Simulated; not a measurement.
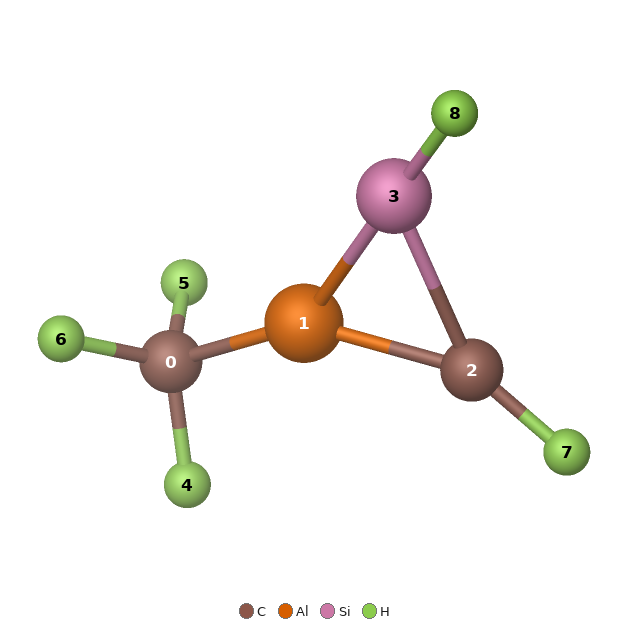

The structure as it stands in the input. Atoms are numbered from 0, in the order of the input.

Input file:

```yaml
crystal:
  periodic: [false, false, false]
  atoms:
    - {symbol: C, position_ang: [-0.106911, 1.143451, -1.150933]}
    - {symbol: Al, position_ang: [-0.031216, 0.049229, -0.021572]}
    - {symbol: C, position_ang: [0.664511, -1.355255, 0.510832]}
    - {symbol: Si, position_ang: [-0.600789, -0.646795, 1.682847]}
    - {symbol: H, position_ang: [0.357773, 0.650726, -2.066685]}
    - {symbol: H, position_ang: [0.501866, 2.040029, -0.763686]}
    - {symbol: H, position_ang: [-1.218379, 1.409901, -1.289923]}
    - {symbol: H, position_ang: [1.401184, -2.171957, 0.295239]}
    - {symbol: H, position_ang: [-0.968040, -1.119328, 2.803882]}
basis:
  gaussian: {orbitals: def2-SVP}
hamiltonian: {xc: pbe, dispersion: d4}
relax: {f_tol: 0.03, max_steps: 250}
```

Command:

```sh
dft run in.yaml --threads 2 --pin off --events-out ev --progress --plain --max-ram 4352MiB
```

Output (its end):

```
mean field -16611.17789060 eV, -610.4495280188 hartree, gradient 2.4e-5 eV, S^2 0.000000; 1 other end points of the search recorded, 0 dependent functions left out
the calculation of the forces begins
reference -16611.17792865 eV, -610.4495294171 hartree; 22, 22 occupied and 67, 67 virtual orbitals, 995 factors
Total energy: -16611.35985492 eV, -610.4562150842 hartree
Atom 0 at    -0.105221     1.405729    -1.455606 Å, force    -0.018968     0.016611     0.015834 eV/Å
Atom 1 at    -0.016749     0.045047    -0.048616 Å, force     0.007161     0.004137    -0.007942 eV/Å
Atom 2 at     0.626054    -1.546011     0.776132 Å, force    -0.015020     0.000747     0.002659 eV/Å
Atom 3 at    -0.558379    -0.935817     1.963377 Å, force     0.005114    -0.009455     0.011200 eV/Å
Atom 4 at     0.344269     1.037835    -2.400301 Å, force     0.006441    -0.001579    -0.009245 eV/Å
Atom 5 at     0.445066     2.318169    -1.143363 Å, force     0.003949    -0.011460    -0.003713 eV/Å
Atom 6 at    -1.154870     1.703662    -1.657609 Å, force     0.013651    -0.015057     0.000433 eV/Å
Atom 7 at     1.308862    -2.409261     0.679992 Å, force     0.000125     0.015224    -0.009864 eV/Å
Atom 8 at    -0.889032    -1.619351     3.285995 Å, force    -0.002454     0.000832     0.000638 eV/Å
Dipole moment:     0.004585     0.212153    -0.253526 e Å
```

Time and hardware: the run behind this (9 atoms in its input) took 12 s of wall time on 2 threads of Arm Neoverse V2. The host was shared, so the time is rough. The program was a development build.
